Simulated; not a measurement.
# Dielectric response of LiF (110) films, part 3 of 5

Wanted: ε of rocksalt LiF (110) by finite fields on slabs, and the band edges against the vacuum where run.

Plane-wave DFT, PBEsol, built-in PAW.

So far, gap on the k-mesh (eV): step 2 (relaxing the film, 10 atoms, units 5) 6.19; step 4 (applied field, field 0.1 V/Å) 5.79; step 5 (applied field, field -0.1 V/Å) 5.79; step 7 (field 0.05 V/Å, other threshold, other force threshold) 6.13; step 8 (field -0.05 V/Å, other threshold, other force threshold) 6.13.

## Step 10: Relaxing the film, 16 atoms, units 8

This step: plane-wave DFT, PBEsol, built-in PAW.

System of this step: LiF (110), 8 units. The cell holds 16 atoms: 8 Li and 8 F. Its edges and angles: a = 2.850 Å, b = 4.030 Å, c = 27.974 Å, α = 90.0°, β = 90.0°, γ = 90.0°. It derives from LiF (rocksalt LiF). Vacuum lies along c.

The next thickness, treated alike, so that differences show the interior and the faces cancel.

input.yaml

```yaml
crystal:
  lattice:
    - [2.84964033, 0.0, 0.0]
    - [0.0, 4.03, 0.0]
    - [0.0, 0.0, 27.9737411486]
  atoms:
    - { symbol: Li, position: [0.5, 0.5, 0.3217302953] }
    - { symbol: F, position: [0.5, 0.0, 0.3217302953] }
    - { symbol: Li, position: [0.0, 0.0, 0.3726644966] }
    - { symbol: F, position: [0.0, 0.5, 0.3726644966] }
    - { symbol: Li, position: [0.5, 0.5, 0.423598698] }
    - { symbol: F, position: [0.5, 0.0, 0.423598698] }
    - { symbol: Li, position: [0.0, 0.0, 0.4745328993] }
    - { symbol: F, position: [0.0, 0.5, 0.4745328993] }
    - { symbol: Li, position: [0.5, 0.5, 0.5254671007] }
    - { symbol: F, position: [0.5, 0.0, 0.5254671007] }
    - { symbol: Li, position: [0.0, 0.0, 0.576401302] }
    - { symbol: F, position: [0.0, 0.5, 0.576401302] }
    - { symbol: Li, position: [0.5, 0.5, 0.6273355034] }
    - { symbol: F, position: [0.5, 0.0, 0.6273355034] }
    - { symbol: Li, position: [0.0, 0.0, 0.6782697047] }
    - { symbol: F, position: [0.0, 0.5, 0.6782697047] }
kpoints:
  mp_grid: { grid: [10, 6, 1] }
hamiltonian:
  xc: pbesol
scf:
  occupations: { method: fixed }
  convergence: { dr2_threshold: 1.0e-09 }
efield:
  axis: 3
  dipole_correction: true
  ramp_position: 0.97
  ramp_width: 0.06
relax:
  f_tol: 0.003
  max_steps: 100
output:
  write_potential: true
  write_density: true
  volumetric_format: npy
```

Command:

```bash
$ dft run input.yaml --threads 4 --pin off --max-ram 6144MiB --backend cpu --events-out ev --progress --plain --runs-dir out
```

Numbers of over 12 decimals in the logs are rounded to 6 here.

The log of the run:

```text
[...]
Crystal: 16 atoms, lattice volume = 321.252 Å³
Basis set: ecut = 420 eV, 6313 PW (Γ), exchange–correlation on 40×54×384 points (8 copies of the dense FFT grid, shifted against one another)
Bands: 56, of which v1, the nominal top of the filled ones, is band 40 counted from 1 (39 counted from 0)
Symmetry: 4 space group operations
k-points: 24 of 60
[...]
- { symbol: Li, position: [0.5, 0.5, 0.526132] }
    - { symbol: F, position: [0.5, 0.0, 0.525373] }
    - { symbol: Li, position: [0.0, 0.0, 0.574351] }
    - { symbol: F, position: [0.0, 0.5, 0.575534] }
    - { symbol: Li, position: [0.5, 0.5, 0.629869] }
    - { symbol: F, position: [0.5, 0.0, 0.627314] }
    - { symbol: Li, position: [0.0, 0.0, 0.670815] }
    - { symbol: F, position: [0.0, 0.5, 0.675400] }
[key lines of the parts left out:]
SCF converged after 6 iterations
Free energy (F): -8051.271286 eV
Fermi energy:    -3.624752 eV
Dipole field:    D = 0.000000 V/Å  (p = 0.000000 e·Å, saw-weighted, corrected)
Work function:   Φ+ = 7.2062 eV   Φ− = 7.2062 eV
```

Wall time 43 s (4 threads of Arm Neoverse V2, shared host); peak memory 0.83 GiB.

The steps of the relaxation:

| step | energy less that of the first step (eV) | largest force component (eV/Å) |
| --- | --- | --- |
| 1 | 0.0000 | 0.7071 |
| 2 | -0.0876 | 0.3723 |
| 3 | -0.1723 | 0.1140 |
| 4 | -0.1812 | 0.0438 |
| 5 | -0.1824 | 0.0119 |
| 6 | -0.1824 | 0.0006 |

The run keeps the 4 symmetry operations that it works with, so distortions that break them were not tested.

The atoms that moved most (Å):

| atom | dx | dy | dz | length |
| --- | --- | --- | --- | --- |
| Li15 | 0.000 | 0.000 | -0.209 | 0.209 |
| Li1 | 0.000 | 0.000 | 0.209 | 0.209 |
| F2 | 0.000 | 0.000 | 0.080 | 0.080 |
| F16 | 0.000 | 0.000 | -0.080 | 0.080 |
| Li13 | 0.000 | 0.000 | 0.071 | 0.071 |
| Li3 | 0.000 | 0.000 | -0.071 | 0.071 |
| Li5 | 0.000 | 0.000 | 0.057 | 0.057 |
| Li11 | 0.000 | 0.000 | -0.057 | 0.057 |

Final coordinates:

```cif
data_structure
_symmetry_space_group_name_H-M 'P 1'
_symmetry_Int_Tables_number 1
_cell_length_a 2.8496
_cell_length_b 4.0300
_cell_length_c 27.9737
_cell_angle_alpha 90.000
_cell_angle_beta 90.000
_cell_angle_gamma 90.000
_cell_volume 321.25
loop_
_atom_site_label
_atom_site_type_symbol
_atom_site_fract_x
_atom_site_fract_y
_atom_site_fract_z
_atom_site_occupancy
Li1 Li 0.50000 0.50000 0.32919 1
F2 F 0.50000 0.00000 0.32460 1
Li3 Li 0.00000 0.00000 0.37013 1
F4 F 0.00000 0.50000 0.37269 1
Li5 Li 0.50000 0.50000 0.42565 1
F6 F 0.50000 0.00000 0.42447 1
Li7 Li 0.00000 0.00000 0.47387 1
F8 F 0.00000 0.50000 0.47463 1
Li9 Li 0.50000 0.50000 0.52613 1
F10 F 0.50000 0.00000 0.52537 1
Li11 Li 0.00000 0.00000 0.57435 1
F12 F 0.00000 0.50000 0.57553 1
Li13 Li 0.50000 0.50000 0.62987 1
F14 F 0.50000 0.00000 0.62731 1
Li15 Li 0.00000 0.00000 0.67081 1
F16 F 0.00000 0.50000 0.67540 1
```

The relaxation took 6 steps and lowered the energy by 0.18 eV; the largest force on the free atoms ends at 6.0e-4 eV/Å.

The gap is 6.26 eV, with the valence edge 7.21 eV and the conduction edge 0.94 eV under the upper vacuum level.

## Step 11: The relaxed film, single point, 16 atoms, units 8

The next thickness, treated alike, so that differences show the interior and the faces cancel.

input.yaml

```yaml
crystal:
  lattice:
    - [2.84964033, 0.0, 0.0]
    - [0.0, 4.03, 0.0]
    - [0.0, 0.0, 27.9737411486]
  atoms:
    - { symbol: Li, position: [0.5, 0.5, 0.3291851648] }
    - { symbol: F, position: [0.5, 0.0, 0.324600244] }
    - { symbol: Li, position: [0.0, 0.0, 0.370130546] }
    - { symbol: F, position: [0.0, 0.5, 0.3726858119] }
    - { symbol: Li, position: [0.5, 0.5, 0.4256488318] }
    - { symbol: F, position: [0.5, 0.0, 0.4244662458] }
    - { symbol: Li, position: [0.0, 0.0, 0.4738677694] }
    - { symbol: F, position: [0.0, 0.5, 0.4746268847] }
    - { symbol: Li, position: [0.5, 0.5, 0.5261322309] }
    - { symbol: F, position: [0.5, 0.0, 0.5253731148] }
    - { symbol: Li, position: [0.0, 0.0, 0.5743511683] }
    - { symbol: F, position: [0.0, 0.5, 0.575533754] }
    - { symbol: Li, position: [0.5, 0.5, 0.6298694544] }
    - { symbol: F, position: [0.5, 0.0, 0.6273141881] }
    - { symbol: Li, position: [0.0, 0.0, 0.6708148351] }
    - { symbol: F, position: [0.0, 0.5, 0.6753997561] }
kpoints:
  mp_grid: { grid: [10, 6, 1] }
hamiltonian:
  xc: pbesol
scf:
  occupations: { method: fixed }
  convergence: { dr2_threshold: 1.0e-09 }
efield:
  axis: 3
  dipole_correction: true
  ramp_position: 0.97
  ramp_width: 0.06
output:
  eigenvalues: true
  write_potential: true
  write_density: true
  volumetric_format: npy
  elf: true
```

The log of the run:

```text
[...]
Crystal: 16 atoms, lattice volume = 321.252 Å³
Basis set: ecut = 420 eV, 6313 PW (Γ)
Bands: 56, of which v1, the nominal top of the filled ones, is band 40 counted from 1 (39 counted from 0)
Symmetry: 4 space group operations
k-points: 24 of 60
[...]
k-point 1: bands = [... 36 lower, -4.2383, -4.2231, -3.6367, -3.6361, 2.8772, 2.8836, 3.9520, 4.4807, ... 12 higher]
  k-point 2: bands = [... 36 lower, -4.2125, -4.2051, -3.6598, -3.6591, 3.5547, 3.5582, 4.7100, 5.2129, ... 12 higher]
  k-point 23: bands = [... 36 lower, -4.3877, -4.3870, -4.1164, -4.1158, 5.9186, 5.9193, 6.9909, 6.9919, ... 12 higher]
[key lines of the parts left out:]
SCF converged after 9 iterations
Free energy (F): -8051.271462 eV
Fermi energy:    -3.624547 eV
Dipole field:    D = -0.000004 V/Å  (p = -0.000007 e·Å, saw-weighted, corrected)
Work function:   Φ+ = 7.2061 eV   Φ− = 7.2060 eV
```

Run time: 13 s. Hardware: 4 threads; peak memory 0.92 GiB.

The gap is 6.26 eV, with the valence edge 7.21 eV and the conduction edge 0.94 eV under the upper vacuum level.

## Step 12: Single point, 16 atoms, units 8, field 0.1 V/Å

input.yaml: that of step 11 with these lines changed.

```diff
@@ -28,3 +28,3 @@
   occupations: { method: fixed }
-  convergence: { dr2_threshold: 1.0e-09 }
+  convergence: { dr2_threshold: 1.0e-10 }
 efield:
@@ -34,4 +34,4 @@
   ramp_width: 0.06
+  amplitude: 0.1
 output:
-  eigenvalues: true
   write_potential: true
@@ -39,2 +39 @@
   volumetric_format: npy
-  elf: true
```

The log of the run:

```text
[...]
Crystal: 16 atoms, lattice volume = 321.252 Å³
Basis set: ecut = 420 eV, 6313 PW (Γ)
Bands: 56, of which v1, the nominal top of the filled ones, is band 40 counted from 1 (39 counted from 0)
Symmetry: 4 space group operations
k-points: 24 of 60
[...]
k-point 0: bands = [... 36 lower, -4.1838, -4.0647, -3.8581, -3.3919, 2.2528, 3.0126, 3.2677, 4.4130, ... 12 higher]
  k-point 1: bands = [... 36 lower, -4.2133, -4.0337, -3.8701, -3.4031, 2.4915, 3.2496, 3.5209, 4.6668, ... 12 higher]
  k-point 2: bands = [... 36 lower, -4.2524, -3.9888, -3.8937, -3.4254, 3.1763, 3.9204, 4.2684, 5.3911, ... 12 higher]
  k-point 23: bands = [... 36 lower, -4.3874, -4.3105, -4.1601, -3.9116, 5.7017, 6.1210, 6.9609, 7.0100, ... 12 higher]
[key lines of the parts left out:]
SCF converged after 12 iterations
Free energy (F): -8051.273448 eV
Fermi energy:    -3.391874 eV
Dipole field:    D = 0.022382 V/Å  (p = 0.039737 e·Å, saw-weighted, corrected)
```

The job ended after 14 s (4 threads; peak memory 0.9 GiB; 56 s of CPU time).

The dipole is 0.0397 e·Å, and the gap on the mesh 5.645 eV.

## Step 13: Single point, 16 atoms, units 8, field -0.1 V/Å

input.yaml: that of step 12 with these lines changed.

```diff
@@ -34,3 +34,3 @@
   ramp_width: 0.06
-  amplitude: 0.1
+  amplitude: -0.1
 output:
```

The log of the run:

```text
[...]
Crystal: 16 atoms, lattice volume = 321.252 Å³
Basis set: ecut = 420 eV, 6313 PW (Γ)
Bands: 56, of which v1, the nominal top of the filled ones, is band 40 counted from 1 (39 counted from 0)
Symmetry: 4 space group operations
k-points: 24 of 60
[...]
k-point 0: bands = [... 36 lower, -4.1842, -4.0651, -3.8576, -3.3924, 2.2531, 3.0123, 3.2697, 4.4127, ... 12 higher]
  k-point 1: bands = [... 36 lower, -4.2136, -4.0342, -3.8695, -3.4036, 2.4918, 3.2494, 3.5229, 4.6665, ... 12 higher]
  k-point 2: bands = [... 36 lower, -4.2527, -3.9893, -3.8931, -3.4260, 3.1765, 3.9202, 4.2703, 5.3908, ... 12 higher]
  k-point 23: bands = [... 36 lower, -4.3875, -4.3099, -4.1608, -3.9122, 5.7010, 6.1217, 6.9619, 7.0090, ... 12 higher]
[key lines of the parts left out:]
SCF converged after 12 iterations
Free energy (F): -8051.273450 eV
Fermi energy:    -3.392424 eV
Dipole field:    D = -0.022391 V/Å  (p = -0.039752 e·Å, saw-weighted, corrected)
```

The job ended after 15 s (4 threads; peak memory 0.9 GiB).

The dipole is -0.0398 e·Å, and the gap on the mesh 5.645 eV.

## Step 14: Response with the atoms held, 16 atoms, units 8

This step: plane-wave DFT, PBEsol, built-in PAW; response to a field along the normal, atoms held.

Local field over the applied field, running mean. From the potentials at -0.1 and 0.1 V/Å; running mean over 1.425 Å, taken twice. Local field over applied field against z:

| z (Å) | local field over applied field |
| --- | --- |
| 6 | 0.995 |
| 8 | 0.769 |
| 10 | 0.450 |
| 12 | 0.480 |
| 14 | 0.482 |
| 16 | 0.480 |
| 18 | 0.449 |
| 20 | 0.776 |
| 22 | 0.995 |

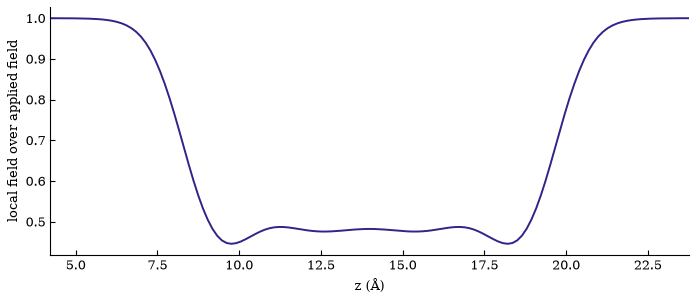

Local field over applied field against z.

The induced dipole is that of a conductor 6.26 Å thick.

## Step 15: Relaxation, 24 atoms, units 12

This step: plane-wave DFT, PBEsol, built-in PAW.

System of this step: LiF (110), 12 units. The cell holds 24 atoms: 12 Li and 12 F. Its edges and angles: a = 2.850 Å, b = 4.030 Å, c = 33.673 Å, α = 90.0°, β = 90.0°, γ = 90.0°. It derives from LiF (rocksalt LiF). Vacuum lies along c.

The next thickness, treated alike, so that differences show the interior and the faces cancel.

input.yaml

```yaml
crystal:
  lattice:
    - [2.84964033, 0.0, 0.0]
    - [0.0, 4.03, 0.0]
    - [0.0, 0.0, 33.673021805]
  atoms:
    - { symbol: Li, position: [0.5, 0.5, 0.2672762799] }
    - { symbol: F, position: [0.5, 0.0, 0.2672762799] }
    - { symbol: Li, position: [0.0, 0.0, 0.3095896835] }
    - { symbol: F, position: [0.0, 0.5, 0.3095896835] }
    - { symbol: Li, position: [0.5, 0.5, 0.3519030872] }
    - { symbol: F, position: [0.5, 0.0, 0.3519030872] }
    - { symbol: Li, position: [0.0, 0.0, 0.3942164908] }
    - { symbol: F, position: [0.0, 0.5, 0.3942164908] }
    - { symbol: Li, position: [0.5, 0.5, 0.4365298945] }
    - { symbol: F, position: [0.5, 0.0, 0.4365298945] }
    - { symbol: Li, position: [0.0, 0.0, 0.4788432982] }
    - { symbol: F, position: [0.0, 0.5, 0.4788432982] }
    - { symbol: Li, position: [0.5, 0.5, 0.5211567018] }
    - { symbol: F, position: [0.5, 0.0, 0.5211567018] }
    - { symbol: Li, position: [0.0, 0.0, 0.5634701055] }
    - { symbol: F, position: [0.0, 0.5, 0.5634701055] }
    - { symbol: Li, position: [0.5, 0.5, 0.6057835092] }
    - { symbol: F, position: [0.5, 0.0, 0.6057835092] }
    - { symbol: Li, position: [0.0, 0.0, 0.6480969128] }
    - { symbol: F, position: [0.0, 0.5, 0.6480969128] }
    - { symbol: Li, position: [0.5, 0.5, 0.6904103165] }
    - { symbol: F, position: [0.5, 0.0, 0.6904103165] }
    - { symbol: Li, position: [0.0, 0.0, 0.7327237201] }
    - { symbol: F, position: [0.0, 0.5, 0.7327237201] }
kpoints:
  mp_grid: { grid: [10, 6, 1] }
hamiltonian:
  xc: pbesol
scf:
  occupations: { method: fixed }
  convergence: { dr2_threshold: 1.0e-09 }
efield:
  axis: 3
  dipole_correction: true
  ramp_position: 0.97
  ramp_width: 0.06
relax:
  f_tol: 0.003
  max_steps: 100
output:
  write_potential: true
  write_density: true
  volumetric_format: npy
```

The log of the run:

```text
[...]
Crystal: 24 atoms, lattice volume = 386.703 Å³
Basis set: ecut = 420 eV, 7589 PW (Γ), exchange–correlation on 40×54×480 points (8 copies of the dense FFT grid, shifted against one another)
Bands: 84, of which v1, the nominal top of the filled ones, is band 60 counted from 1 (59 counted from 0)
Symmetry: 4 space group operations
k-points: 24 of 60
[...]
- { symbol: Li, position: [0.5, 0.5, 0.605439] }
    - { symbol: F, position: [0.5, 0.0, 0.604997] }
    - { symbol: Li, position: [0.0, 0.0, 0.645791] }
    - { symbol: F, position: [0.0, 0.5, 0.646684] }
    - { symbol: Li, position: [0.5, 0.5, 0.691777] }
    - { symbol: F, position: [0.5, 0.0, 0.689694] }
    - { symbol: Li, position: [0.0, 0.0, 0.725847] }
    - { symbol: F, position: [0.0, 0.5, 0.729635] }
[key lines of the parts left out:]
SCF converged after 5 iterations
Free energy (F): -12077.494960 eV
Fermi energy:    -2.741155 eV
Dipole field:    D = -0.000000 V/Å  (p = -0.000000 e·Å, saw-weighted, corrected)
Work function:   Φ+ = 7.2020 eV   Φ− = 7.2020 eV
```

Wall time 93 s (4 threads); peak memory 1.2 GiB; 6.1 min of CPU time.

Relaxation path:

| step | energy less that of the first step (eV) | largest force component (eV/Å) |
| --- | --- | --- |
| 1 | 0.0000 | 0.7071 |
| 2 | -0.0884 | 0.3734 |
| 3 | -0.1745 | 0.1105 |
| 4 | -0.1824 | 0.0400 |
| 5 | -0.1832 | 0.0031 |
| 6 | -0.1832 | 0.0004 |

The run keeps the 4 symmetry operations that it works with, so distortions that break them were not tested.

The atoms that moved most (Å):

| atom | dx | dy | dz | length |
| --- | --- | --- | --- | --- |
| Li1 | 0.000 | 0.000 | 0.232 | 0.232 |
| Li23 | 0.000 | 0.000 | -0.232 | 0.232 |
| F2 | 0.000 | 0.000 | 0.104 | 0.104 |
| F24 | 0.000 | 0.000 | -0.104 | 0.104 |
| Li19 | 0.000 | 0.000 | -0.078 | 0.078 |
| Li5 | 0.000 | 0.000 | 0.078 | 0.078 |
| F6 | 0.000 | 0.000 | 0.048 | 0.048 |
| F20 | 0.000 | 0.000 | -0.048 | 0.048 |

Running mean over 1.425 Å of the planar mean; the ramp of the sawtooth is left out. Table of electron's electrostatic potential energy less the highest filled level by z:

| z (Å) | electron's electrostatic potential energy less the highest filled level (eV) |
| --- | --- |
| 4 | 7.20 |
| 6 | 7.20 |
| 8 | 6.20 |
| 10 | -0.806 |
| 12 | 0.119 |
| 14 | 0.134 |
| 16 | 0.0883 |
| 18 | 0.0338 |
| 20 | 0.118 |
| 22 | 0.325 |
| 24 | -0.843 |
| 26 | 6.92 |
| 28 | 7.20 |
| 30 | 7.20 |

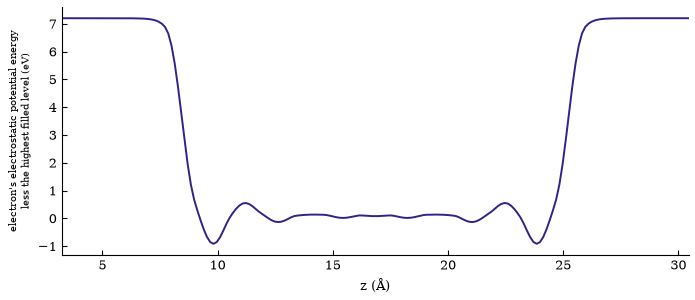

Electron's electrostatic potential energy less the highest filled level, plotted against z.

The relaxation took 6 steps and lowered the energy by 0.18 eV; the largest force on the free atoms ends at 3.8e-4 eV/Å.

The gap is 6.26 eV, with the valence edge 7.20 eV and the conduction edge 0.94 eV under the upper vacuum level.

## Step 16: The series together

Times are for 4 threads of Arm Neoverse V2, shared host. The series side by side:

| no. | units | gap by band count (eV) | ionisation energy, upper face (eV) | electron affinity, upper face (eV) | time | memory (GiB) |
| --- | --- | --- | --- | --- | --- | --- |
| 1 | 5 | 6.186 | 7.148 | 0.9623 | 18 s | 0.58 |
| 2 | 8 | 6.264 | 7.206 | 0.9418 | 43 s | 0.83 |
| 3 | 12 | 6.262 | 7.202 | 0.9397 | 93 s | 1.2 |

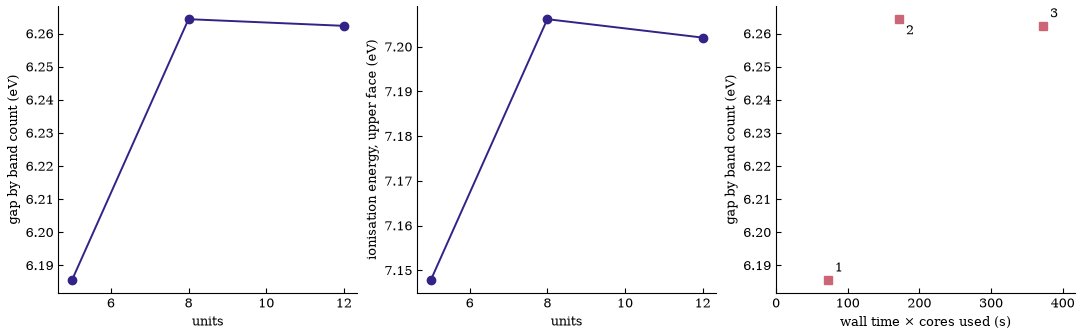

The series as plots; the last panel sets the first result against cost, with the runs numbered as in the table.

The valence density, planar mean (5) oscillates, so the rows of the table below give means over windows of 2 Å about each position, cut where the curve ends. Its maxima inside the range that stand out by 2 % of the span (Å: e/Å³): 9.2: 1.05, 10.4: 1.10, 11.8: 1.10, 13.3: 1.10, 14.5: 1.05. Its minima: 9.8: 0.293, 11.1: 0.225, 12.6: 0.225, 13.9: 0.293.

The runs together. Table of valence density, planar mean by z; means over each step:

| z (Å) | 5 (e/Å³) | 8 (e/Å³) | 12 (e/Å³) |
| --- | --- | --- | --- |
| 4 | 0 | 0 | 0 |
| 6 | 1.5e-4 | 1.4e-4 | 1.3e-4 |
| 8 | 0.168 | 0.161 | 0.150 |
| 10 | 0.686 | 0.692 | 0.699 |
| 12 | 0.532 | 0.546 | 0.539 |
| 14 | 0.731 | 0.695 | 0.701 |
| 16 | 0.0589 | 0.540 | 0.550 |
| 18 | 5.6e-5 | 0.700 | 0.652 |
| 20 | 0 | 0.150 | 0.620 |
| 22 | 0 | 1.3e-4 | 0.550 |

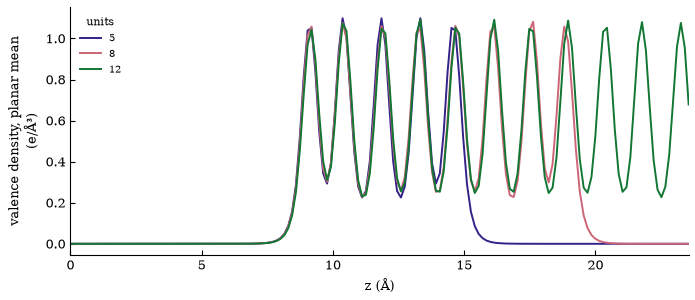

Valence density, planar mean against z.

[end of part 3 of 5]

[Logs are printed without paths, hosts, clocks, repeated set-up lines and the standing remarks that a program may print on its own settings, such as how far it seeks lower states.]

[Hosts, paths, dates, database ids (printed as entryN), source tags and the programs' standing remarks are cut or masked in the printed files.]

[Maps of the electrostatic potential energy from the program leave out the sawtooth potential of an applied field or a dipole correction, so their vacuum need not be flat; planar profiles and work functions include it.]
